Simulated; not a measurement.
# Geometry relaxation, with input and output: InPH$_{5}$

- system: InPH$_{5}$, multiplicity 2
- method: r2SCAN/def2-SVP, UKS, core potentials def2-SVP

Figures and captions count atoms from 1; the log counts them from 0 in places.

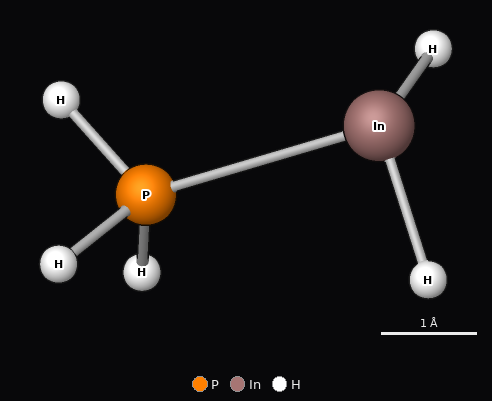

*The structure as given in the input (ball-and-stick view, seen at a tilt). Sticks mark near contacts.*

Input file:
```yaml
crystal:
  periodic: [false, false, false]
  atoms:
    - {symbol: P, position_ang: [-0.593300, 0.062600, -1.026600]}
    - {symbol: In, position_ang: [0.822000, -0.099900, 1.362800]}
    - {symbol: H, position_ang: [-1.997500, -0.077200, -1.021800]}
    - {symbol: H, position_ang: [-0.318900, -0.855700, -2.062100]}
    - {symbol: H, position_ang: [-0.526800, 1.240500, -1.800800]}
    - {symbol: H, position_ang: [0.023300, 1.240800, 2.111900]}
    - {symbol: H, position_ang: [2.376100, 0.140700, 0.638900]}
basis:
  gaussian:
    orbitals: def2-SVP
magnetization:
  spin_polarized: true
  initial_magnetization: 1
hamiltonian:
  xc: {name: r2SCAN}
relax: {}
```

Run on 1 thread of Arm Neoverse V2, 24 GiB of memory available, shared host.

Command:
```bash
dft run input.yaml --threads 1 --pin off --max-ram 3480MiB --events-out events.jsonl --progress --plain --runs-dir runs
```

Log:
```
The last accepted step is kept in runs//last_step.txt (removed where the run ends without a failure and the disk answers)
Functional definition: r2SCAN
  name "r2SCAN"
  parameter k0 = 0.174
  parameter k1 = 0.065
  parameter a1 = 4.9479
  exchange = r2scan_x(k0 = k0, k1 = k1, a1 = a1)
  correlation = r2scan_c
813 factors; their error is unknown
mean field evaluation 1: about -14539.6274 eV, gradient 9.6e0 eV
mean field evaluation 2: about -14539.9982 eV, gradient 7.2e0 eV
mean field evaluation 4: about -14540.4483 eV, gradient 3.3e-1 eV
mean field evaluation 8: about -14540.4404 eV, gradient 1.4e-2 eV
mean field -14540.44041543 eV, -534.3513294027 hartree, gradient 3.8e-5 eV, S^2 0.752590; 0 other end points of the search recorded, 0 dependent functions left out
the calculation of the forces begins
reference -14540.44043431 eV, -534.3513300962 hartree; 21, 20 occupied and 48, 49 virtual orbitals, 813 factors
relax step   1: F+E_penalty+E_count = -14540.44041543 eV  Δ(F+E_penalty+E_count) = +0.000e0 eV  max|allowed force component| = 2.819e-1 eV/Å  Δτ_max = 0.0000 Å  (28 SCF iters, accepted)
these checks for a lower state are left out or cut short: starts, cluster_reference, orbital_swaps, neighbouring_geometries, increment
813 factors; their error is unknown
mean field evaluation 16: about -14540.4446 eV, gradient 3.4e0 eV
mean field -14540.46079747 eV, -534.3520784288 hartree, gradient 1.4e-5 eV, S^2 0.752924; 0 other end points of the search recorded, 0 dependent functions left out
the calculation of the forces begins
reference -14540.46081625 eV, -534.3520791187 hartree; 21, 20 occupied and 48, 49 virtual orbitals, 813 factors
relax step   2: F+E_penalty+E_count = -14540.46079747 eV  Δ(F+E_penalty+E_count) = -2.038e-2 eV  max|allowed force component| = 1.129e-1 eV/Å  Δτ_max = 0.0840 Å  (32 SCF iters, accepted)
these checks for a lower state are left out or cut short: starts, cluster_reference, orbital_swaps, neighbouring_geometries, increment
813 factors; their error is unknown
mean field -14540.46328330 eV, -534.3521697812 hartree, gradient 1.7e-5 eV, S^2 0.752839; 0 other end points of the search recorded, 0 dependent functions left out
the calculation of the forces begins
reference -14540.46330213 eV, -534.3521704732 hartree; 21, 20 occupied and 48, 49 virtual orbitals, 813 factors
relax step   3: F+E_penalty+E_count = -14540.46328330 eV  Δ(F+E_penalty+E_count) = -2.486e-3 eV  max|allowed force component| = 4.633e-2 eV/Å  Δτ_max = 0.0235 Å  (31 SCF iters, accepted)
these checks for a lower state are left out or cut short: starts, cluster_reference, orbital_swaps, neighbouring_geometries, increment
813 factors; their error is unknown
mean field evaluation 32: about -14540.4651 eV, gradient 4.6e-2 eV
mean field -14540.46507500 eV, -534.3522356251 hartree, gradient 2.3e-5 eV, S^2 0.752817; 0 other end points of the search recorded, 0 dependent functions left out
the calculation of the forces begins
reference -14540.46509385 eV, -534.3522363179 hartree; 21, 20 occupied and 48, 49 virtual orbitals, 813 factors
relax step   4: F+E_penalty+E_count = -14540.46507500 eV  Δ(F+E_penalty+E_count) = -1.792e-3 eV  max|allowed force component| = 3.856e-2 eV/Å  Δτ_max = 0.0504 Å  (30 SCF iters, accepted)
these checks for a lower state are left out or cut short: starts, cluster_reference, orbital_swaps, neighbouring_geometries, increment
813 factors; their error is unknown
mean field -14540.46593612 eV, -534.3522672707 hartree, gradient 2.3e-5 eV, S^2 0.752773; 0 other end points of the search recorded, 0 dependent functions left out
the calculation of the forces begins
reference -14540.46595501 eV, -534.3522679647 hartree; 21, 20 occupied and 48, 49 virtual orbitals, 813 factors
relax step   5: F+E_penalty+E_count = -14540.46593612 eV  Δ(F+E_penalty+E_count) = -8.611e-4 eV  max|allowed force component| = 4.639e-2 eV/Å  Δτ_max = 0.0623 Å  (30 SCF iters, accepted)
these checks for a lower state are left out or cut short: starts, cluster_reference, orbital_swaps, neighbouring_geometries, increment
813 factors; their error is unknown
mean field -14540.46601479 eV, -534.3522701617 hartree, gradient 1.4e-5 eV, S^2 0.752766; 0 other end points of the search recorded, 0 dependent functions left out
the calculation of the forces begins
reference -14540.46603367 eV, -534.3522708555 hartree; 21, 20 occupied and 48, 49 virtual orbitals, 813 factors
relax step   6: F+E_penalty+E_count = -14540.46601479 eV  Δ(F+E_penalty+E_count) = -7.867e-5 eV  max|allowed force component| = 8.903e-3 eV/Å  Δτ_max = 0.0044 Å  (25 SCF iters, accepted)
813 factors; their error is unknown
mean field evaluation 64: about -14540.4660 eV, gradient 1.4e-4 eV
```

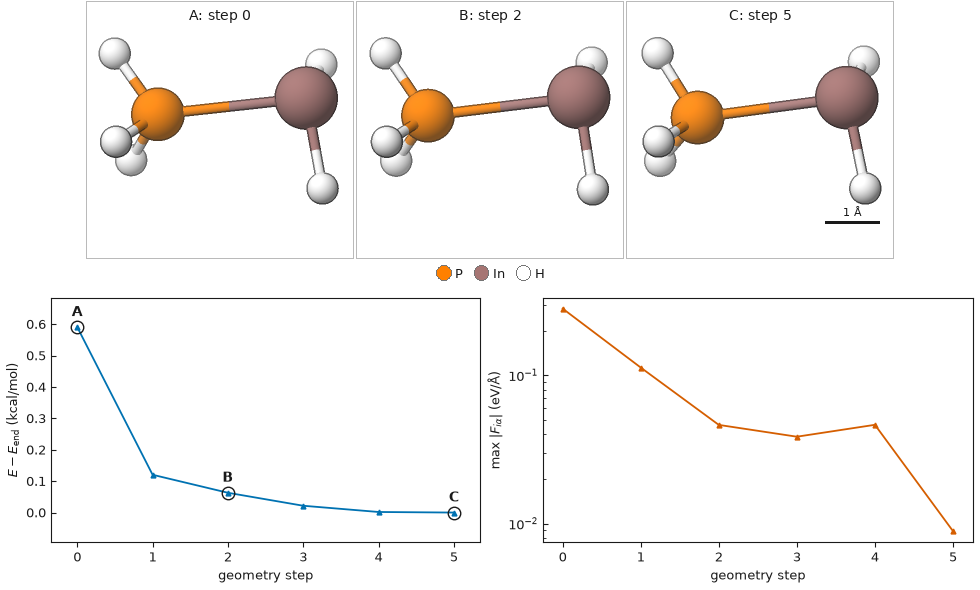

*Frames of the relaxation (ball-and-stick view, seen at a tilt) above the curves, on which the letters mark them (the first geometry is step 0 here and step 1 in the log).*

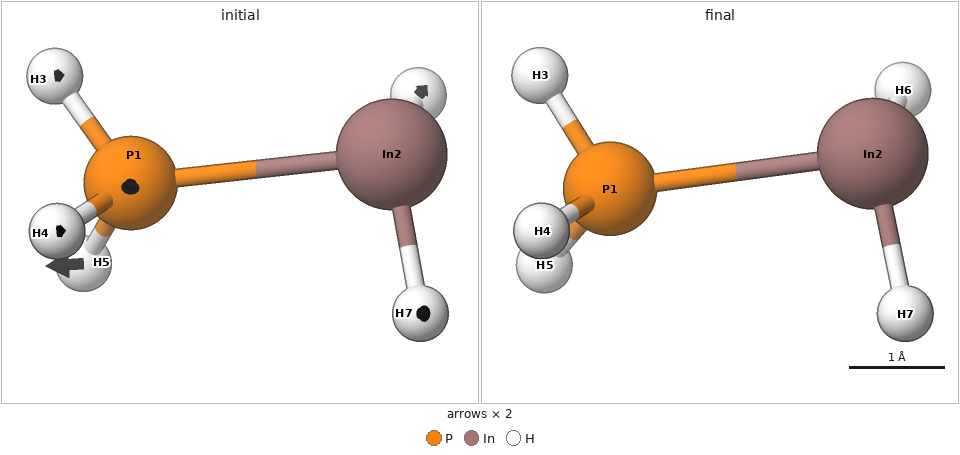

*Before (left) and after (right) the relaxation, at one scale (ball-and-stick view, seen at a tilt). The black arrows give the displacements, magnified 2 times.*

The largest move after the best rigid fit is that of H5, 0.20 Å. Largest moves by element: H 0.20 Å, P 0.09 Å, In 0.02 Å. Among the contacts that change: P1–In2 2.782 → 2.817 Å, In2–H6 1.731 → 1.756 Å, P1–H5 1.411 → 1.427 Å, P1–H3 1.411 → 1.421 Å. Among the angles that change: In2–P1–H5 119.7° → 130.2°, In2–P1–H3 119.8° → 115.1°, H6–In2–H7 119.2° → 121.2°. The energy falls by 0.59 kcal/mol in 5 geometry steps. Largest force component: 0.28 eV/Å at the start, 0.0089 eV/Å at the end. (Atoms are counted from 1 in the order of the input.)

```
mean field -14540.46601479 eV, -534.3522701617 hartree, gradient 1.4e-5 eV, S^2 0.752766; 1 other end points of the search recorded, 0 dependent functions left out
the calculation of the forces begins
reference -14540.46603367 eV, -534.3522708555 hartree; 21, 20 occupied and 48, 49 virtual orbitals, 813 factors
Total energy: -14540.46603367 eV, -534.3522708555 hartree
Atom 0 at    -0.571561     0.147036    -1.057831 Å, force    -0.008903    -0.006912    -0.006682 eV/Å
Atom 1 at     0.824904    -0.110736     1.375386 Å, force    -0.000125    -0.000283    -0.002869 eV/Å
Atom 2 at    -1.972179    -0.078111    -0.974845 Å, force     0.004911     0.001924    -0.000847 eV/Å
Atom 3 at    -0.293211    -0.858809    -2.022244 Å, force    -0.000140     0.004098     0.003610 eV/Å
Atom 4 at    -0.634540     1.240166    -1.973638 Å, force     0.001086    -0.000911     0.002623 eV/Å
Atom 5 at     0.009565     1.219372     2.181149 Å, force    -0.005402     0.004290     0.005758 eV/Å
Atom 6 at     2.421923     0.092882     0.674323 Å, force     0.008575    -0.002206    -0.001593 eV/Å
Dipole moment:    -0.417931    -0.035691    -0.643295 e Å
```

Trajectory as extended XYZ (Å, eV, eV/Å), 6 frames, from step=1 to step=6:
```
7
Properties=species:S:1:pos:R:3:forces:R:3 step=1 energy=-14540.44041
P    -0.5933    0.0626   -1.0266    0.1728   0.0001   0.2819
In    0.8220   -0.0999    1.3628   -0.0421  -0.2771   0.1395
H    -1.9975   -0.0772   -1.0218   -0.1956  -0.0153   0.0081
H    -0.3189   -0.8557   -2.0621    0.0462  -0.1295  -0.1455
H    -0.5268    1.2405   -1.8008   -0.0429   0.2140  -0.2290
H     0.0233    1.2408    2.1119   -0.1797   0.2026   0.1045
H     2.3761    0.1407    0.6389    0.2414   0.0052  -0.1594
7
Properties=species:S:1:pos:R:3:forces:R:3 step=2 energy=-14540.46080
P    -0.5788    0.0999   -1.0322    0.0799   0.0255   0.1129
In    0.8426   -0.1200    1.4113    0.0062   0.0849  -0.0553
H    -1.9857   -0.0729   -0.9971   -0.0635  -0.0199  -0.0205
H    -0.3008   -0.8545   -2.0431   -0.0114  -0.0456  -0.0539
H    -0.5686    1.2474   -1.8734   -0.0114   0.0280  -0.0387
H    -0.0259    1.2438    2.1287    0.0673  -0.0680  -0.0150
H     2.4021    0.1082    0.6080   -0.0672  -0.0050   0.0705
7
Properties=species:S:1:pos:R:3:forces:R:3 step=3 energy=-14540.46328
P    -0.5821    0.0985   -1.0362    0.0375   0.0189   0.0463
In    0.8414   -0.1158    1.4058   -0.0090   0.0160  -0.0267
H    -1.9909   -0.0760   -1.0068   -0.0237  -0.0083   0.0027
H    -0.3090   -0.8563   -2.0508    0.0028  -0.0210  -0.0147
H    -0.5737    1.2457   -1.8800   -0.0108   0.0147  -0.0282
H    -0.0062    1.2416    2.1398    0.0118  -0.0150   0.0037
H     2.4053    0.1140    0.6305   -0.0087  -0.0053   0.0170
7
Properties=species:S:1:pos:R:3:forces:R:3 step=4 energy=-14540.46508
P    -0.5764    0.1228   -1.0463   -0.0078  -0.0386   0.0174
In    0.8335   -0.1161    1.3934   -0.0014   0.0236  -0.0209
H    -1.9825   -0.0799   -0.9927    0.0132   0.0153   0.0024
H    -0.3037   -0.8595   -2.0370    0.0075   0.0181   0.0061
H    -0.6000    1.2465   -1.9229   -0.0118   0.0038  -0.0221
H     0.0014    1.2325    2.1581    0.0070  -0.0145   0.0037
H     2.4127    0.1055    0.6498   -0.0067  -0.0078   0.0134
7
Properties=species:S:1:pos:R:3:forces:R:3 step=5 energy=-14540.46594
P    -0.5729    0.1463   -1.0577   -0.0314  -0.0080  -0.0464
In    0.8262   -0.1095    1.3755    0.0036   0.0054   0.0022
H    -1.9752   -0.0784   -0.9775    0.0365   0.0053   0.0010
H    -0.2937   -0.8596   -2.0241   -0.0058   0.0248   0.0265
H    -0.6349    1.2407   -1.9742    0.0024  -0.0211   0.0197
H     0.0096    1.2202    2.1842    0.0037  -0.0061  -0.0051
H     2.4259    0.0921    0.6761   -0.0091  -0.0003   0.0022
7
Properties=species:S:1:pos:R:3:forces:R:3 step=6 energy=-14540.46601
P    -0.5716    0.1470   -1.0578   -0.0089  -0.0069  -0.0067
In    0.8249   -0.1107    1.3754   -0.0001  -0.0003  -0.0029
H    -1.9722   -0.0781   -0.9748    0.0049   0.0019  -0.0008
H    -0.2932   -0.8588   -2.0222   -0.0001   0.0041   0.0036
H    -0.6345    1.2402   -1.9736    0.0011  -0.0009   0.0026
H     0.0096    1.2194    2.1811   -0.0054   0.0043   0.0058
H     2.4219    0.0929    0.6743    0.0086  -0.0022  -0.0016
```

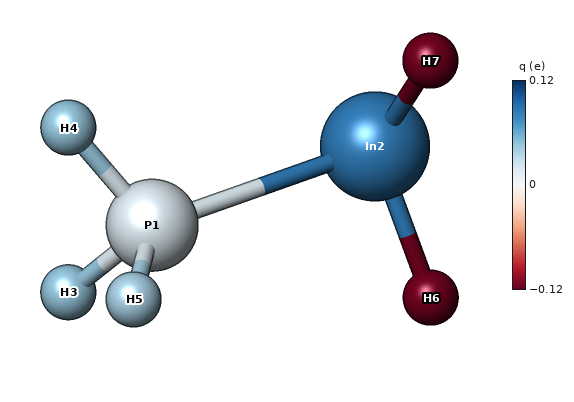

*Mulliken charges, as the colour of each atom (ball-and-stick view, seen at a tilt; atoms are numbered from 1 in the order of the input).*

By element: P +0.02, In +0.08 and H −0.12 to +0.05 e.

Summary:

- outcome: converged
- total energy: −534.352271 hartree
- basis functions: 69
- largest force: 0.013 eV/Å
- ⟨S²⟩: 0.753
- SCF solution under orbital rotations: stable
- dipole moment: 3.69 D
- wall time: 38 s
- peak memory: 0.18 GiB
